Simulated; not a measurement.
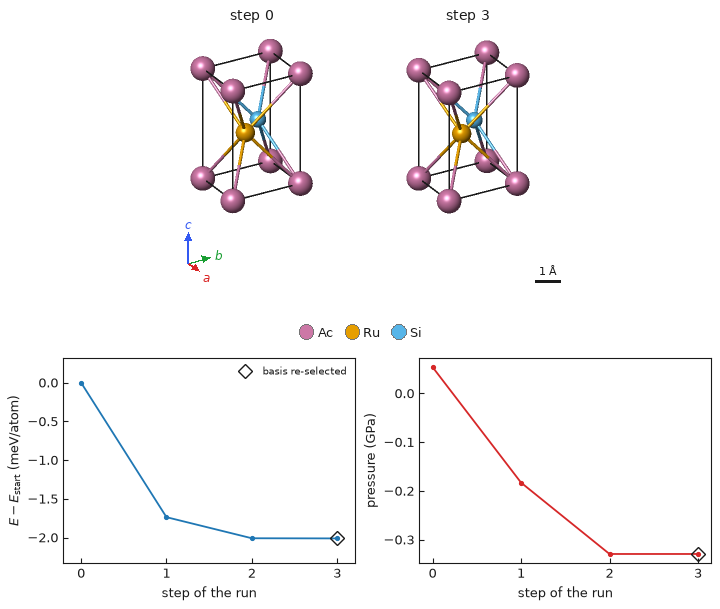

First and last geometry of a relaxation of crystalline AcSiRu (built on the BaPtSb type) (coarse preliminary run), with the history of the run. The picture is a ball-and-stick view of the cell of the calculation, seen slightly off an axis.

Case: volume 22.163 Å^3/atom.

Computed with an electronic-structure code, DFT LDA, scalar-relativistic, plane waves, PAW. Settings: plane-wave cutoff 600 eV; k-point mesh 6 × 6 × 4; occupations gaussian; smearing width 0.05 eV; no spin polarisation; cell relaxed at fixed volume; force threshold 0.04 eV/Å; at most 40 steps.

### What do the curves and the structures tell?

It converged. No atom moves by more than 0.005 Å relative to the cell. The drawn cell changes at constant volume: a = b 4.080 → 4.112 Å (+0.8 %), c 4.613 → 4.540 Å (−1.6 %). Among the contacts that change: Ru–Si 2.355 → 2.374 Å, Ac–Ru 3.297 → 3.285 Å, Ac–Si 3.297 → 3.285 Å. The space group stays P-6m2 (No. 187). After 2 accepted moves (3 points after the start) the energy has fallen by 2.0 meV per atom. All forces vanish by symmetry, so only the cell relaxes. The pressure goes from 0.05 to −0.33 GPa. The SCF was repeated once at an unchanged geometry on a basis and grid sized afresh for the cell, which shifted the energy by less than 0.05 meV per atom at most.

Run time: the LDA fixed-volume relaxation behind this (3 atoms in its input) took 16 s on 4 threads of Arm Neoverse N1. Launch command: `dft run input.yaml --threads 4 --pin off --max-ram 4096MiB --backend cpu --events-out ev --progress --plain --runs-dir out`. The host was shared, and the program was a development build.
